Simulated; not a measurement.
## What other settings do to the phonons of NiTe2 monolayer (2H)

Which inputs matter for the phonons of NiTe2 monolayer (2H), and which break the run?

Main program and level: unnamed code; DFT PBEsol, scalar-relativistic, plane waves, PAW; PAW set soft_1.

### Step 1. Set-up

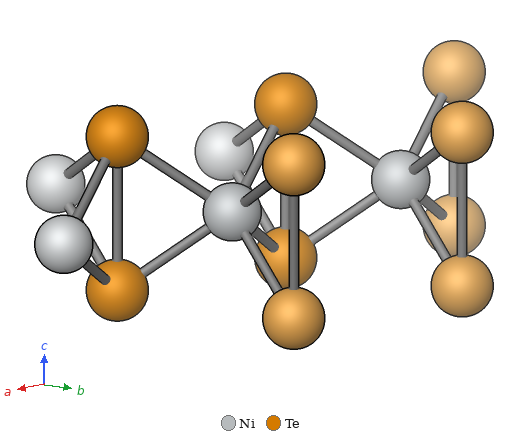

The starting structure, seen from a free direction (nickel light grey, tellurium orange). 2×1×1 cells are drawn. Some periodic images of atoms are drawn too.

The cell holds 3 atoms: 1 Ni and 2 Te. Its edges and angles: a = 3.627 Å, b = 3.627 Å, c = 31.000 Å, α = 90.0°, β = 90.0°, γ = 120.0°. It derives from NiTe2. Vacuum lies along c.

### Step 2. Zone-centre response

The cell comes from relaxations at this level that are not shown. The zone centre comes first: it holds the modes that light can see, as far as symmetry allows. No field response is asked, since the mesh shows no gap.

File input.yaml:

```yaml
crystal:
  lattice:
    - [3.6267377545, 0.0, 0.0]
    - [-1.8133688772, 3.1408470283, 0.0]
    - [0.0, 0.0, 31.0]
  atoms:
    - { symbol: Ni, position: [0.3333333333, 0.6666666667, 0.3225806452] }
    - { symbol: Te, position: [0.6666666667, 0.3333333333, 0.3698891835] }
    - { symbol: Te, position: [0.6666666667, 0.3333333333, 0.2752721069] }
  periodic: [true, true, false]
kpoints:
  mp_grid: { grid: [18, 18, 1] }
hamiltonian:
  xc: pbesol
  pseudopotentials: { kind: paw, paw: { folder: soft_1 }, xc_functional: pbe }
scf:
  occupations: { method: methfessel_paxton, width: 0.2 }
output:
  eigenvalues: true
phonons:
  method: dfpt
```

The run is started by

```
> dft run input.yaml --threads 4 --pin off --max-ram 16384MiB --backend cpu --events-out ev --progress --plain --runs-dir out
```

Numbers of over 12 decimals in the logs are rounded to 6 here.

What it wrote:

```text
Warning: crystal.symmetry: narrowed to the stabiliser of the run's FFT grids — unitary ops 12 → 6. A phonons.method: dfpt run fills in the rows of the dynamical matrix that it does not solve by its symmetry operations, which is exact only for operations that map its FFT grids onto themselves: filled in by any other, the frequencies could depend on the order in which like atoms are typed, or, by more than the grids' own error, on where the crystal sits among the grids' points. Excluded: 6 operations. The run can therefore solve more perturbations, solve them on more k-points, or both, and cost more. [rest of the remark cut]
Engine: dft, aarch64-unknown-linux-gnu
Pseudopotentials: kind: paw
Pseudopotential: Ni, paw, valence charge 18, recommended cutoff 420 eV (normal), soft_1/Ni.paw
Pseudopotential: Te, paw, valence charge 16, recommended cutoff 420 eV (normal), soft_1/Te.paw
Functional definition: PBEsol
  exchange = pbesol_x
  correlation = pbesol_c
Crystal: 3 atoms, lattice volume = 353.122 Å³
Basis set: ecut = 420 eV, 6775 PW (Γ), exchange–correlation on 50×50×432 points (8 copies of the dense FFT grid, shifted against one another)
Bands: 30, of which v1, the nominal top of the filled ones, is band 25 counted from 1 (24 counted from 0)
Symmetry: 12 space group operations
k-points: 91 of 324 (irreducible under 2 space group operations, time reversal used)
Non-local potential: Ni, projectors of the file, l = 0: 3, l = 1: 2, l = 2: 3, l = 3: 1
Non-local potential: Te, projectors of the file, l = 0: 2, l = 1: 2, l = 2: 2, l = 3: 1
PAW form: soft (Blöchl's): semilocal exchange-correlation on the pseudo side does not see the compensation charge
PAW frozen core: Ni, regenerated for the run's functional, and the local potential with it (the file was generated under x = pbe(κ = 0.804, μ = 0.219515), c = pbe(β = 0.066725))
PAW frozen core: Te, regenerated for the run's functional, and the local potential with it (the file was generated under x = pbe(κ = 0.804, μ = 0.219515), c = pbe(β = 0.066725))
PAW one-centre angular grid: Ni, 590 points (default); XC on 64 Gauss nodes
PAW one-centre angular grid: Te, 590 points (default); XC on 64 Gauss nodes
Initial density: superposition of atomic densities (neutral atoms: chi_scale 0, normalization atom)
Initial wavefunctions: pseudopotential atomic-orbital guess
Functional: x = pbesol(κ = 0.804, μ = 0.123457), c = pbesol(β = 0.046)
SCF iter   1: F=—  HF=-19610.765769 eV  |F-HF|=—  |Δ(HF+E_count)|=         —  Δρ=6.40e-2  dr2=1.80e1  ethr=3.10e-3  ⟨swp⟩=16.3  Hψ=20102  notcnv=0
preconditioner: auto → LDOS  [metal: Δε(μ)=0.126 eV  Ē_g=8.890 eV  σ=0.200 eV  W_gap=0.50  n_scr=18 (ndim 8)  ℏωp=9.3 eV  f_vac=0.768  D(μ)=1.37/eV (n_scr^D=8)  β→1.0]
SCF iter   2: F=—  HF=-19613.458276 eV  |F-HF|=—  |Δ(HF+E_count)|=    2.69e0  S|Δr|=    0.00e0  Δρ=1.63e-1  dr2=7.31e1  ethr=3.10e-3  ⟨swp⟩=5.5  Hψ=8660  notcnv=0  defer=24  recentre
SCF iter   3: F=—  HF=-19609.136870 eV  |F-HF|=—  |Δ(HF+E_count)|=    4.32e0  S|Δr|=    0.00e0  Δρ=4.52e-2  dr2=7.35e0  ethr=3.10e-3  ⟨swp⟩=5.2  Hψ=8344  notcnv=0
SCF iter   4: F=—  HF=-19608.316043 eV  |F-HF|=—  |Δ(HF+E_count)|=   8.21e-1  S|Δr|=    0.00e0  Δρ=2.32e-3  dr2=3.81e-2  ethr=3.10e-3  ⟨swp⟩=3.5  Hψ=5629  notcnv=0  defer=20
SCF iter   5: F=—  HF=-19608.321923 eV  |F-HF|=—  |Δ(HF+E_count)|=   5.88e-3  S|Δr|=    0.00e0  Δρ=4.07e-3  dr2=7.82e-2  ethr=7.63e-5  ⟨swp⟩=3.1  Hψ=5782  notcnv=0  defer=10
SCF iter   6: F=—  HF=-19608.316255 eV  |F-HF|=—  |Δ(HF+E_count)|=   5.67e-3  S|Δr|=    0.00e0  Δρ=7.92e-4  dr2=4.67e-3  ethr=7.63e-5  ⟨swp⟩=2.7  Hψ=3959  notcnv=0  defer=10
SCF iter   7: F=—  HF=-19608.316300 eV  |F-HF|=—  |Δ(HF+E_count)|=   4.46e-5  S|Δr|=    0.00e0  Δρ=2.40e-4  dr2=1.87e-4  ethr=9.34e-6  ⟨swp⟩=3.0  Hψ=4703  notcnv=0  defer=10
SCF iter   8: F=—  HF=-19608.316278 eV  |F-HF|=—  |Δ(HF+E_count)|=   2.19e-5  S|Δr|=    0.00e0  Δρ=1.35e-4  dr2=9.26e-5  ethr=3.73e-7  ⟨swp⟩=3.2  Hψ=5365  notcnv=0  defer=10
SCF iter   9: F=—  HF=-19608.316275 eV  |F-HF|=—  |Δ(HF+E_count)|=   2.90e-6  S|Δr|=    0.00e0  Δρ=1.13e-4  dr2=5.68e-5  ethr=1.85e-7  ⟨swp⟩=1.4  Hψ=2971  notcnv=0  defer=10
SCF iter  10: F=—  HF=-19608.316266 eV  |F-HF|=—  |Δ(HF+E_count)|=   8.96e-6  S|Δr|=    0.00e0  Δρ=6.78e-5  dr2=1.91e-5  ethr=1.14e-7  ⟨swp⟩=1.6  Hψ=3035  notcnv=0  defer=10
SCF iter  11: F=—  HF=-19608.316275 eV  |F-HF|=—  |Δ(HF+E_count)|=   9.53e-6  S|Δr|=    0.00e0  Δρ=8.09e-6  dr2=2.50e-7  ethr=3.82e-8  ⟨swp⟩=2.1  Hψ=3487  notcnv=0  defer=10
SCF iter  12: F=—  HF=-19608.316319 eV  |F-HF|=—  |Δ(HF+E_count)|=   4.31e-5  S|Δr|=    0.00e0  Δρ=1.14e-6  dr2=5.22e-9  ethr=4.99e-10  ⟨swp⟩=3.2  Hψ=4950  notcnv=0  defer=11
SCF iter  13: F=—  HF=-19608.316319 eV  |F-HF|=—  |Δ(HF+E_count)|=   1.84e-8  S|Δr|=    0.00e0  Δρ=6.27e-7  dr2=1.51e-9  ethr=1.04e-11  ⟨swp⟩=3.7  Hψ=5975  notcnv=0  defer=11
SCF iter  14: F=—  HF=-19608.316319 eV  |F-HF|=—  |Δ(HF+E_count)|=   1.20e-9  S|Δr|=    0.00e0  Δρ=1.57e-7  dr2=1.59e-10  ethr=3.02e-12  ⟨swp⟩=4.0  Hψ=6158  notcnv=0  defer=11
SCF iter  15: F=-19608.316319 eV  HF=-19608.316319 eV  |F-HF|=1.64e-10  |Δ(HF+E_count)|=  5.35e-10  S|Δr|=    0.00e0  Δρ=4.36e-8  dr2=7.58e-12  ethr=1.00e-12  ⟨swp⟩=16.7  Hψ=24783  notcnv=0
SCF 1 converged in 15 iterations: F = -19608.316319 eV  dr2 = 7.58e-12
  greatest PAW one-centre occupation: 1.001 electrons in one spin orbital (limit 2), on the Ni atom at site 0 (counted from 0), in its partial waves of l = 1
DFPT response loops at Γ: preconditioner auto → none (partly filled bands, converged f_vac=0.772); β = 0.50; Broyden in place of MSR1
SCF converged after 15 iterations
Stability not checked: this state was not tested for a lower state beside it, because cold or Methfessel-Paxton smearing, or corrected tetrahedra, fill the levels in a way that the test cannot read (fill_not_monotonic; see scf.lower_state_search)
Free energy (F): -19608.316319 eV
Harris-Foulkes:  -19608.316319 eV  (|F-HF|=1.64e-10)
Internal energy: -19608.310238 eV  (E = F + TS)
E sigma→0 (E₀):  -19608.314798 eV
Entropy (-TS):   -0.006080 eV (-2.027 meV/atom)
Fermi energy:    -4.048567 eV
Step filling:    the computed levels leave a gap of 0.0300 eV = 0.2 smearing widths at the electron count; against every level under it full and every level over it empty, smearing changes F+E_penalty+E_count by -3.253 meV and its σ→0 estimate by -1.733 meV
--- Per-component energies (eV) ---
  E_band       = -1641.250653
  E_kinetic    = 688.569562
  E_local      = -131634.803636  (includes V_loc(G=0)·N_el)
  E_nonlocal   = 21.744520
  E_hartree    = 65512.646750
  E_xc         = -355.860642
  E_vxc        = -349.979415  (∫ρ·V_xc dr)
  E_paw        = -10810.744652  (= ΣΔE_a)
  E_vpaw       = -1392.076311  (= ΣTr[D̂ρ^β])
  E_aug_tail   = 0.001101  (compensation charges beyond the density's cutoff)
  E_ewald      = 56969.189846
  E_core_change = 0.946912  (= ΣΔE_core)
  E_smearing   = -0.006080  (= −TS)
  E_closure    = 0.000000  (closes the sum)
  Σ components = -19608.316319   (vs F -19608.316319, Δ=0.00e0)
--- Band table (eV; the first three rows and the last of 91) ---
  k-point 0: bands = [... 21 lower, -5.9865, -5.3271, -2.8983, -2.8983, -2.2736, -2.2736, -0.6704 (-0.6717°), -0.2435, ... 1 higher]
  k-point 1: bands = [... 21 lower, -5.9962, -5.2738, -3.1960, -3.0031, -2.5321, -2.2979, -0.6133 (-0.6147°), -0.1928, ... 1 higher]
  k-point 2: bands = [... 21 lower, -6.0279, -5.1405, -3.8208, -3.2802, -3.1355, -2.3641, -0.4731 (-0.4745°), -0.0493, ... 1 higher]
  k-point 90: bands = [... 21 lower, -6.2946, -6.1800, -5.9126, -5.2022, -4.2238, -2.7259, -0.5931, 1.0329, ... 1 higher]
  ° read free of the cell's end (the report's vacuum.weakly_bound_levels)
--- Phonons (Γ-DFPT): 6 representative perturbations + reference, on 91 of 324 k-points (Σ response iterations 33) ---
  ASR residual: 9.084e-5 → 0.000e0 eV/Å²; symmetrization residual: 3.226e-5 eV/Å²
  The last average, over the group as it would stand without the narrowing to the FFT grids, took up to 6.390e-6 eV/Å² of the zone centre's force constants
  ASR residual per site (eV/Å²): 9.08e-5 2.24e-5 1.07e-5
  Γ frequencies (cm⁻¹): 0.00 0.00 0.00 92.79 92.79 145.35 186.19 202.36 202.36
  non-analytic LO–TO correction: not included (Born effective charges unavailable; polar crystals: no LO–TO splitting at Γ)
```

The job ended after 4.7 min (4 threads of Arm Neoverse V1, shared host; peak memory 3 GiB; 18 min of CPU time).

Reading the cycles: dr2 is the Hartree energy of the density residual (eV), the measure of convergence; HF is the Harris–Foulkes estimate of the energy, which meets the free energy F at convergence.

This run has no spin polarisation, although Ni can carry a moment.

Numbers from this step:

| Quantity | Value |
| --- | --- |
| gap on the k-mesh | 0 eV |
| sum-rule residual before enforcement | 9.08e-5 eV/Å² |
| point group | -6m2 |
| area per atom | 3.797 Å² |
| highest optical mode at the zone centre (no LO-TO term) | 202.4 cm⁻¹ |
| lowest optical zone-centre mode | 92.79 cm⁻¹ |

Patterns of degenerate modes are one choice out of their space. The modes at Γ (shares of kinetic energy by element, %):

| mode | frequency (cm⁻¹) | symmetry | Ni % | Te % |
| --- | --- | --- | --- | --- |
| 1 | 0.0 | acoustic | 19 | 81 |
| 2 | 0.0 | acoustic | 19 | 81 |
| 3 | 0.0 | acoustic | 19 | 81 |
| 4 | 92.8 | E'' | 0 | 100 |
| 5 | 92.8 | E'' | 0 | 100 |
| 6 | 145.3 | A1' | 0 | 100 |
| 7 | 186.2 | A2'' | 81 | 19 |
| 8 | 202.4 | E' | 81 | 19 |
| 9 | 202.4 | E' | 81 | 19 |

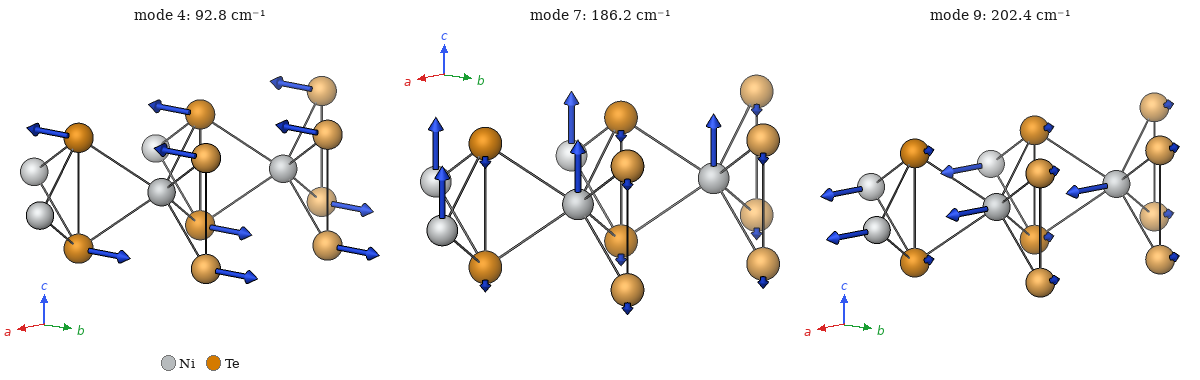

Displacement patterns of modes 4, 7 and 9 at Γ; arrows are exaggerated. 2×1×1 cells are drawn. Some periodic images of atoms are drawn too.

Before it was imposed, the acoustic sum rule was missed by 9.1e-5 eV/Å². Small misses are needed for a sound result but don't prove that mesh and cutoff are converged. The lowest optical mode is real, 92.8 cm⁻¹.

### Step 3. Response at finite wavevector

Stability and thermal properties need the whole zone. Linear response on a 4×4×1 q mesh gives force constants as far as a supercell of that size would.

Changes to input.yaml since step 2:

```diff
@@ -11,3 +11,3 @@
 kpoints:
-  mp_grid: { grid: [18, 18, 1] }
+  mp_grid: { grid: [20, 20, 1] }
 hamiltonian:
@@ -21 +21,10 @@
   method: dfpt
+  qmesh: [4, 4, 1]
+  temperatures: { t_max: 1000, t_step: 50 }
+  qpath:
+    path:
+      - [0.0, 0.0, 0.0]
+      - [0.5, 0.0, 0.0]
+      - [0.33333333, 0.33333333, 0.0]
+      - [0.0, 0.0, 0.0]
+    npoints: 10
```

What it wrote:

```text
[...]
Crystal: 3 atoms, lattice volume = 353.122 Å³
Basis set: ecut = 420 eV, 6775 PW (Γ), exchange–correlation on 50×50×432 points (8 copies of the dense FFT grid, shifted against one another)
Bands: 30, of which v1, the nominal top of the filled ones, is band 25 counted from 1 (24 counted from 0)
Symmetry: 12 space group operations
k-points: 44 of 400 (irreducible under 6 space group operations, time reversal used)
[...]
SCF iter   1: F=—  HF=-19610.768360 eV  |F-HF|=—  |Δ(HF+E_count)|=         —  Δρ=6.40e-2  dr2=1.79e1  ethr=3.10e-3  ⟨swp⟩=15.9  Hψ=9604  notcnv=0
[...]
SCF iter   2: F=—  HF=-19619.351332 eV  |F-HF|=—  |Δ(HF+E_count)|=    8.58e0  S|Δr|=    0.00e0  Δρ=2.35e-1  dr2=1.63e2  ethr=3.10e-3  ⟨swp⟩=15.3  Hψ=15812  notcnv=0  recentre
automatic band count: the SCF goes on with 35 bands, as 30 were too few: they end inside the smearing window of the response
SCF iter   3: F=—  HF=-19609.140582 eV  |F-HF|=—  |Δ(HF+E_count)|=    1.02e1  S|Δr|=    0.00e0  Δρ=4.30e-2  dr2=7.17e0  ethr=3.10e-3  ⟨swp⟩=6.3  Hψ=5001  notcnv=0  defer=107
[...]
SCF iter  14: F=-19608.318615 eV  HF=-19608.318615 eV  |F-HF|=3.64e-11  |Δ(HF+E_count)|=  4.37e-11  S|Δr|=    0.00e0  Δρ=3.97e-8  dr2=5.77e-12  ethr=1.00e-12  ⟨swp⟩=25.3  Hψ=15810  notcnv=0
SCF 1 converged in 14 iterations: F = -19608.318615 eV  dr2 = 5.77e-12
[...]
phonons: the bands overlap, so this run is a metal and interpolates without the dipole-dipole term. If the crystal is really an insulator or semiconductor, its LO-TO splitting is missing
NSCF: frozen V_eff on 44 k-points
[...]
DFPT response loops at q = (0, 0, 0) (fractional): preconditioner auto → none (partly filled bands, converged f_vac=0.772); β = 0.50; Broyden in place of MSR1
[...]
SCF converged after 14 iterations
[...]
Free energy (F): -19608.318615 eV
[...]
Internal energy: -19608.319553 eV  (E = F + TS)
E sigma→0 (E₀):  -19608.318849 eV
Entropy (-TS):   0.000938 eV (0.313 meV/atom)
Fermi energy:    -4.050124 eV
[...]
--- Band table (eV; the first three rows and the last of 44) ---
  k-point 0: bands = [... 21 lower, -5.9813, -5.3243, -2.8945, -2.8945, -2.2701, -2.2701, -0.6688 (-0.6701°), -0.2423 (-0.2554°), ... 6 higher]
  k-point 1: bands = [... 21 lower, -5.9891, -5.2808, -3.1406, -2.9799, -2.4822, -2.2898, -0.6218 (-0.6231°), -0.2011 (-0.2145°), ... 6 higher]
  k-point 2: bands = [... 21 lower, -6.0143, -5.1676, -3.6844, -3.2108, -2.9986, -2.3446, -0.5051 (-0.5065°), -0.0838 (-0.0974°), ... 6 higher]
  k-point 43: bands = [... 21 lower, -6.4215, -6.1933, -6.0967, -5.1353, -4.5670, -2.3843, -0.5414, -0.0748, ... 6 higher]
  ° read free of the cell's end (the report's vacuum.weakly_bound_levels)
--- Phonons (Γ-DFPT): 6 representative perturbations + reference (Σ response iterations 29) ---
  ASR residual: 3.853e-5 → 0.000e0 eV/Å²; symmetrization residual: 2.422e-5 eV/Å²
[...]
ASR residual per site (eV/Å²): 2.17e-5 3.85e-5 2.15e-5
  Γ frequencies (cm⁻¹): 0.00 0.00 0.00 92.95 92.95 153.36 186.19 204.53 204.53
--- Phonons (arbitrary-q DFPT): 4 irreducible q on the 4×4×1 mesh ---
  q = [0.0000, 0.0000, 0.0000] (star 1, of the zone-centre solve; hermiticity 6.60e-6, symmetrization 2.83e-10, taken by the last average 2.13e-7): -0.00 -0.00 0.00 92.95 92.95 153.36 186.19 204.53 204.53
  q = [0.0000, 0.2500, 0.0000] (star 6, 9 solved perturbations on 210 of 400 k-point pairs; hermiticity 8.25e-6, symmetrization 4.93e-10, taken by the last average 1.67e-6): 31.00 44.65 63.48 91.24 107.14 134.52 191.93 197.24 201.24
[...]
q = [0.2500, 0.2500, 0.0000] (star 6, 6 solved perturbations in 1830 linear systems a pass and spin channel, the states on 400 of 400 k-point pairs; hermiticity 7.58e-6, symmetrization 5.56e-10, taken by the last average 2.37e-6): 53.56 65.56 83.61 95.53 112.97 120.62 189.64 195.54 219.83
  sum rule: each row above includes the acoustic sum rule's correction from the zone centre's row sums; it moved no ω² by more than (0.32 cm⁻¹)²
  mesh force constants: q→R imaginary residual 3.61e-18; ASR residual 3.853e-5 → 0.000e0 eV/Å²; symmetrization residual 6.217e-15 eV/Å²
  interpolated dispersion: 31 rows × 9 modes
  density of states and harmonic sums: on the 20×20×1 q-mesh, interpolated from the force constants of a 4×4×1 supercell (no non-analytic term)
  largest difference from the sums on the solved wave vectors: F 6.60e-2 eV, S 8.15e-5 and C_V 1.55e-5 eV/K
  zero-point energy: 0.068258 eV/cell   skipped modes (ω ≤ 0): 3   left out of the sums: 8.33e-4 of the cell's modes: C_V's classical limit lies that fraction below 3 k_B per atom; for a crystal, a wire or a layer, F and S can be off by more, and a phonons.interpolated_qmesh denser along its periods is the remedy for the sampling
```

Run time: 33 min. Hardware: 4 threads; peak memory 9 GiB; 2.1 h of CPU time.

Numbers from this step:

- sum-rule residual before enforcement: 3.85e-5 eV/Å²
- lowest frequency on the path: 0 cm⁻¹
- highest frequency on the path or at a solved wavevector: 221 cm⁻¹
- mean frequency: 122.5 cm⁻¹
- highest optical mode at the zone centre (no LO-TO term): 204.5 cm⁻¹
- lowest optical zone-centre mode: 92.95 cm⁻¹
- lowest mode on the q mesh (acoustic modes at Γ apart): 31 cm⁻¹
- zero-point energy per atom: 22.75 meV
- heat capacity at 300 K: 24.06 J/(mol atoms K)
- vibrational entropy at 300 K: 42.72 J/(mol atoms K)
- edges of the widest gap between branches, on path and mesh: 153.4, 186.2 cm⁻¹

Frequencies (cm⁻¹) solved at each irreducible wavevector; negative means imaginary. Frequencies by wavevector, by row:

```
q in reciprocal lattice units  star  mode 1  mode 2  mode 3  mode 4  mode 5  mode 6  mode 7  mode 8  mode 9
                        0 0 0     1       0       0       0      93      93   153.4   186.2   204.5   204.5
                     0 0.25 0     6      31    44.6    63.5    91.2   107.1   134.5   191.9   197.2   201.2
                     0 -0.5 0     3    52.1    75.1    81.3   101.2     110   114.2   196.4   200.9   220.8
                  0.25 0.25 0     6    53.6    65.6    83.6    95.5     113   120.6   189.6   195.5   219.8
```

Symmetry leaves 4 wavevectors to solve. The lowest mode among them, the acoustic zeros apart, lies at q = (0, 0.25, 0) and is real, 31.0 cm⁻¹.

(Continued in part 2 of 2.)

[Logs are printed without paths, hosts, clocks, repeated set-up lines and the standing remarks that a program may print on its own settings, such as how far it seeks lower states.]

[Hosts, paths, dates, database ids (printed as entryN), source tags and the programs' standing remarks are cut or masked in the printed files.]
